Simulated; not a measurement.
# Layer-resolved density of states of CO/Ir(100)

The density of states of CO/Ir(100), projected onto the atoms of each layer (PBE, 6 × 6 k-points in the plane). Symbols along the top name the layers, the dashed line is the Fermi level. The brightest or darkest 1 % of values share one colour.

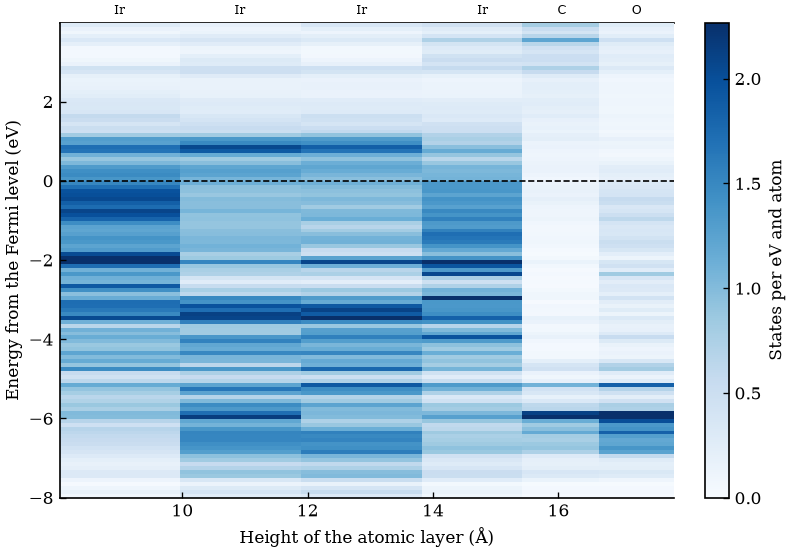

The filled O states in this window gather around −6.2 eV: 49 % of them lie within 0.75 eV of it. Within 1 eV of the Fermi level the Ir layer at 9.0 Å has the most states, 1.60 per eV and atom, and the C layer at 16.1 Å the fewest, 0.14. There is one CO to 14.7 Å² of surface. CO sits on the upper face alone, in hollows; whether it would rather sit elsewhere isn't told here. The lower face is bare. Spin–orbit coupling is left out.

Unless a measurement is named, the values are calculated.

Cost of the run (relaxation of atoms and DOS, PBE, Ir8CO, 20 atoms, k-mesh 6×6×1, cutoff 420 eV): 4.9 min of wall time on 4 threads of Arm Neoverse V1, shared host.
